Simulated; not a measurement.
**Two runs on In₈Sb₇H₂₄**

System: In₈Sb₇H₂₄ (In8Sb7 zinc blende ring disc), charge −1.
Method of run 1: RKS PBE-D4/def2-SVP.

The geometry comes from this level: PBE-D4/def2-SVP. Text and figures count atoms from 1; the logs count them from 0 in places.

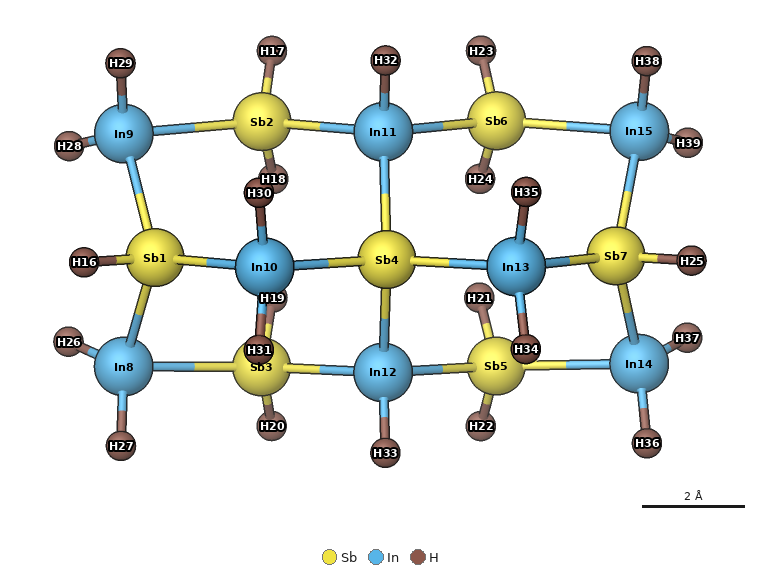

The structure as given in the input (ball-and-stick view, seen on its broad side; atoms are numbered from 1 in the order of the input). Sticks mark near contacts.

### The input, run 1
```yaml
crystal:
  periodic: [false, false, false]
  atoms:
    - {symbol: Sb, position_ang: [-3.206170, -3.203036, 1.159984]}
    - {symbol: Sb, position_ang: [-3.341229, 0.082716, -1.459397]}
    - {symbol: Sb, position_ang: [0.076141, -3.344925, -1.455575]}
    - {symbol: Sb, position_ang: [-0.000899, 0.001069, 1.747835]}
    - {symbol: Sb, position_ang: [3.342627, -0.083228, -1.461260]}
    - {symbol: Sb, position_ang: [-0.075765, 3.344344, -1.456506]}
    - {symbol: Sb, position_ang: [3.207705, 3.202856, 1.161061]}
    - {symbol: In, position_ang: [-1.958044, -5.212534, -0.447027]}
    - {symbol: In, position_ang: [-5.204775, -1.962031, -0.464615]}
    - {symbol: In, position_ang: [-1.751069, -1.747114, 3.243813]}
    - {symbol: In, position_ang: [-1.678821, 1.682268, 0.255022]}
    - {symbol: In, position_ang: [1.677395, -1.679284, 0.254548]}
    - {symbol: In, position_ang: [1.752132, 1.746308, 3.243813]}
    - {symbol: In, position_ang: [5.205361, 1.962983, -0.466494]}
    - {symbol: In, position_ang: [1.960762, 5.210048, -0.450001]}
    - {symbol: H, position_ang: [-4.228575, -4.217660, 2.117573]}
    - {symbol: H, position_ang: [-4.073967, 1.168941, -2.583627]}
    - {symbol: H, position_ang: [-2.264681, -0.600542, -2.615578]}
    - {symbol: H, position_ang: [-0.619777, -2.268498, -2.604203]}
    - {symbol: H, position_ang: [1.158643, -4.068456, -2.589578]}
    - {symbol: H, position_ang: [2.270157, 0.596306, -2.623604]}
    - {symbol: H, position_ang: [4.079707, -1.174374, -2.578020]}
    - {symbol: H, position_ang: [-1.156435, 4.067207, -2.592818]}
    - {symbol: H, position_ang: [0.620451, 2.264729, -2.602156]}
    - {symbol: H, position_ang: [4.231101, 4.217074, 2.117958]}
    - {symbol: H, position_ang: [-2.935661, -5.677916, -1.818913]}
    - {symbol: H, position_ang: [-0.984469, -6.325020, 0.487241]}
    - {symbol: H, position_ang: [-5.654166, -2.940988, -1.840711]}
    - {symbol: H, position_ang: [-6.328890, -0.993867, 0.461111]}
    - {symbol: H, position_ang: [-2.954619, -0.757248, 4.036513]}
    - {symbol: H, position_ang: [-0.762517, -2.951816, 4.036645]}
    - {symbol: H, position_ang: [-2.737125, 2.740440, 1.163605]}
    - {symbol: H, position_ang: [2.737162, -2.736650, 1.162417]}
    - {symbol: H, position_ang: [2.955960, 0.755494, 4.034814]}
    - {symbol: H, position_ang: [0.766361, 2.952140, 4.038301]}
    - {symbol: H, position_ang: [6.329328, 0.992583, 0.457003]}
    - {symbol: H, position_ang: [5.653453, 2.941832, -1.843154]}
    - {symbol: H, position_ang: [0.989677, 6.323928, 0.485106]}
    - {symbol: H, position_ang: [2.939132, 5.672722, -1.822227]}
basis:
  gaussian: {orbitals: def2-SVP, fitting: {mean_field: def2-universal-jkfit}, initial_orbitals: start.molden}
total_charge: -1
hamiltonian: {xc: pbe, dispersion: d4}
scf: {omitted_lower_state_checks: [starts]}
output: {orbitals: {seedname: orbitals}}
```

Launched with:
```bash
dft run in.yaml --threads 2 --pin off --events-out ev --progress --plain --max-ram 32768MiB --backend cuda --devices 0, --max-vram 18GiB
```

Hardware: 2 CPU threads, shared host.

### Output (run 1)
```
Functional definition: PBE
  parameter kappa = 0.804
  parameter beta = 0.06672455060314922
  exchange = pbe_x(kappa = kappa, mu = beta*pi^2/3)
  correlation = pbe_c(beta = beta)
these checks for a lower state are left out or cut short: starts
3702 factors; integrals over basis functions are off by at most 3.5e-1 eV
mean field evaluation 1: about -87548.1112 eV, gradient 1.1e1 eV
mean field evaluation 2: about -87548.6468 eV, gradient 4.5e-1 eV
mean field evaluation 4: about -87548.6599 eV, gradient 2.1e-3 eV
mean field -87548.65985769 eV, -3217.3539071570 hartree, gradient 2.4e-5 eV, S^2 0.000000; 0 other end points of the search recorded, 0 dependent functions left out
reference -87548.65999838 eV, -3217.3539123273 hartree; 177, 177 occupied and 333, 333 virtual orbitals, 3702 factors
Total energy: -87551.16573430 eV, -3217.4459964240 hartree
Checks for a lower state left out: starts
```

The input of run 2 differs as follows (lines with − go, lines with + come):
```diff
+magnetization: {spin_polarized: true, initial_magnetization: 2}
```

Predict how the results change.

With the same method and basis, run 2 lies 71.3 kcal/mol higher. The HOMO goes from −3.18 to −0.20 eV. The LUMO goes from −0.07 to −3.24 eV. Where the LUMO lies below the HOMO, the two belong to different spins, or the levels aren't filled from the bottom.

### Output (run 2)
```
Functional definition: PBE
  parameter kappa = 0.804
  parameter beta = 0.06672455060314922
  exchange = pbe_x(kappa = kappa, mu = beta*pi^2/3)
  correlation = pbe_c(beta = beta)
these checks for a lower state are left out or cut short: starts
3702 factors; integrals over basis functions are off by at most 3.5e-1 eV
mean field evaluation 1: about -87544.9681 eV, gradient 8.1e0 eV
mean field evaluation 2: about -87545.5294 eV, gradient 5.3e-1 eV
mean field evaluation 4: about -87545.5666 eV, gradient 1.7e-1 eV
mean field evaluation 8: about -87545.5678 eV, gradient 9.8e-4 eV
mean field evaluation 16: about -87545.5678 eV, gradient 8.8e-4 eV
mean field -87545.56778773 eV, -3217.2402756819 hartree, gradient 2.3e-6 eV, S^2 2.001933; 0 other end points of the search recorded, 0 dependent functions left out
reference -87545.56792944 eV, -3217.2402808898 hartree; 178, 176 occupied and 332, 334 virtual orbitals, 3702 factors
Total energy: -87548.07366537 eV, -3217.3323649865 hartree
Checks for a lower state left out: starts
```

### The two runs side by side

| quantity | run 1 | run 2 |
| --- | --- | --- |
| outcome | converged | converged |
| total energy (hartree) | −3217.445996 | −3217.332365 |
| HOMO (eV) | −3.18 | −0.20 |
| LUMO (eV) | −0.07 | −3.24 |
| basis functions | 510 | 510 |
| ⟨S²⟩ | – | 2.002 |
| wall time (shared host) | 9 s | 16 s |

Hardware for the timed runs behind this: one NVIDIA H100 GPU, with 2 threads of AMD EPYC 7R13. The machines and some GPUs were shared with other jobs. The program was a development build.
